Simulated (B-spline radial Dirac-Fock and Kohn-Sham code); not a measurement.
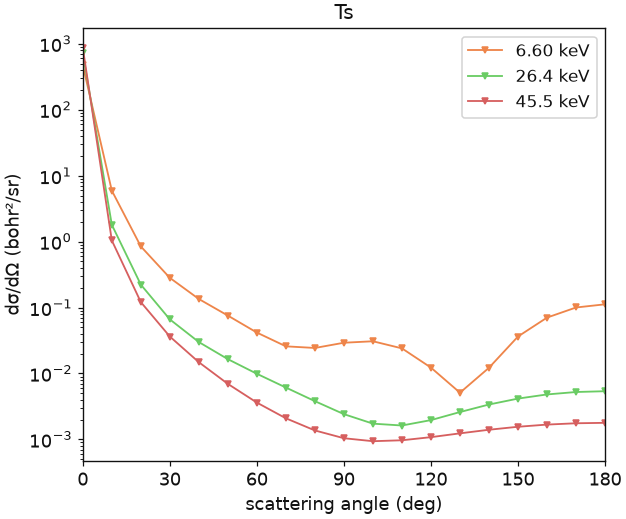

Differential cross section for elastic electron scattering against angle at 6.60 keV, 26.4 keV and 45.5 keV, computed at the marked angles. Species: neutral Ts. Computed with a radial B-spline solver: Dirac partial waves in the static Dirac–Fock field with Furness–McCarthy exchange, no polarisation or absorption.

**Where are the minima at 6.60 keV?**

Near 80° (0.024 bohr²/sr) and 130° (0.0051 bohr²/sr), to the spacing of the grid.

**What does this calculation give for the integrated and first transport cross sections at 6.60 keV, and for the share scattered backwards?**

5.75 and 0.439 bohr²; 2.9 % goes into the backward hemisphere.
